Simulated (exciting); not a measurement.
**A series of single points on TlGa**

System: TlGa (Fm-3m, 2 atoms in the cell).
Method: Kohn-Sham DFT of a periodic cell, PBE, all-electron LAPW+lo, shipped species files, no spin polarisation (exciting sodium).

The 7 runs differ only in the geometry, by an even scaling of the cell at fixed fractional positions. The structure was made by swapping elements on the sites of another compound; it need not be a known phase.

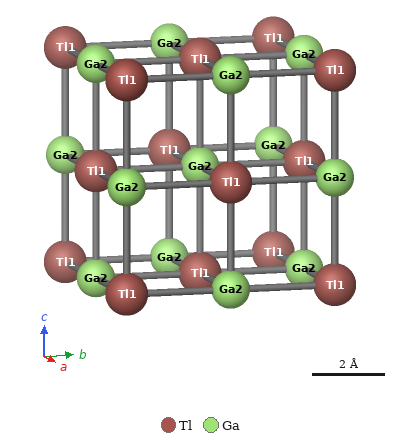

Figure 1. The structure of run 4 (ball-and-stick view of the cell 4 times as large as that of the calculation, set on its symmetry axes, seen slightly off an axis; atoms are numbered from 1 in the order of the input). An atom can appear more than once, as a periodic image.

## Input of run 4
```
<input>
  <title>TlGa</title>
  <structure speciespath="./" tshift="false">
    <crystal scale="1">
      <basevect>0.000000000000 5.716203981721 5.716203981721</basevect>
      <basevect>5.716203981721 0.000000000000 5.716203981721</basevect>
      <basevect>5.716203981721 5.716203981721 0.000000000000</basevect>
    </crystal>
    <species speciesfile="Tl.xml" rmt="2.3">
      <atom coord="0.000000000000 0.000000000000 0.000000000000"/>
    </species>
    <species speciesfile="Ga.xml" rmt="2">
      <atom coord="0.500000000000 0.500000000000 0.500000000000"/>
    </species>
  </structure>
  <groundstate do="fromscratch" ngridk="8 8 8" rgkmax="9" gmaxvr="14" lmaxapw="10" lmaxmat="10" lmaxvr="8" xctype="GGA_PBE" stype="Fermi Dirac" swidth="0.00183747" nempty="10" ValenceRelativity="iora*" epsengy="1e-05" epspot="1e-05" maxscl="60" tforce="true" outputlevel="normal"/>
</input>
```

Command:
```bash
OMP_NUM_THREADS=1 exciting_smp
```

Run 6 has the same physical settings and fractional positions; its lattice vectors (Å) are:
```
   0.000000    3.064691    3.064691
   3.064691    0.000000    3.064691
   3.064691    3.064691    0.000000
```

## Results, with one run withheld

```tsv
run	volume per atom (Å³)	free energy per atom, from the lowest run given (meV)
1	26.017	3.24
2	26.570	0.54
3	27.124	0.00
4	27.677	1.69
5	28.231	4.79
6	28.785	?
7	29.338	16.24
```

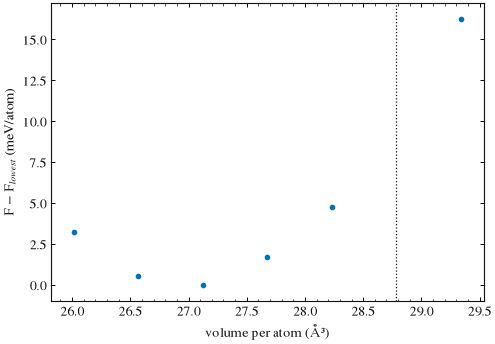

Figure 2. Free energy per atom of the runs given; the dotted line marks run 6.

Fit the runs given and predict run 6.

A cubic polynomial in V^(−2/3) (the Birch–Murnaghan form), fitted to the 6 runs given, misses them by at most 0.13 meV per atom. With x = V^(−2/3) − 0.10987 Å⁻², it reads F = 0.74415 − 1156.9 x + 4.427e+05 x² − 3.5688e+05 x³ (meV per atom). At run 6 it gives 9.81 meV per atom, and the run itself gives 9.81. The fit has its minimum at 26.975 Å³ per atom, where V d²F/dV² gives 28.8 GPa: the bulk modulus at this level, since symmetry fixes the shape and the positions.

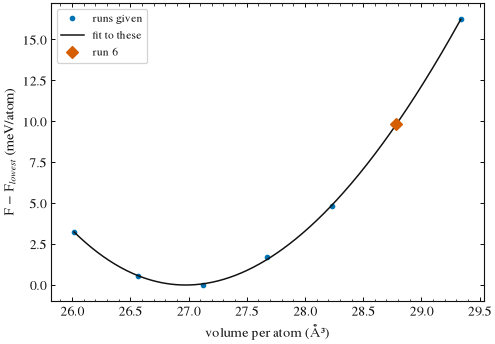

Figure 3. The fit and the withheld run.

## Some lines of the output (run 6)
```
[...]
 DOS at Fermi energy (states/Ha/cell)       :        28.38962544
 Absolute change in total energy   (target) :  0.254563E-04  ( 0.100000E-04)
 Total energy                               :    -22232.68229840
 Fermi energy                               :         0.18697300
 DOS at Fermi energy (states/Ha/cell)       :        28.38964364
 Absolute change in total energy   (target) :  0.151404E-04  ( 0.100000E-04)
 Total energy                               :    -22232.68229697
 DOS at Fermi energy (states/Ha/cell)       :        28.38964487
 Absolute change in total energy   (target) :  0.142923E-05  ( 0.100000E-04)
 Total energy                               :    -22232.68229875
 DOS at Fermi energy (states/Ha/cell)       :        28.38964650
 Absolute change in total energy   (target) :  0.178431E-05  ( 0.100000E-04)
 Total energy                               :    -22232.68229789
 DOS at Fermi energy (states/Ha/cell)       :        28.38964602
```

Notes: Spin–orbit coupling is left out, which matters for Tl.

Wall time of the runs with 2 atoms in the input: PBE single point, 4.5 min; PBE equation of state (6 runs), 4.5 to 5 min each. They ran on one thread of Arm Neoverse V1. The times give a sense of scale, and aren't a controlled comparison. The hosts were shared with other jobs, which can slow a run.
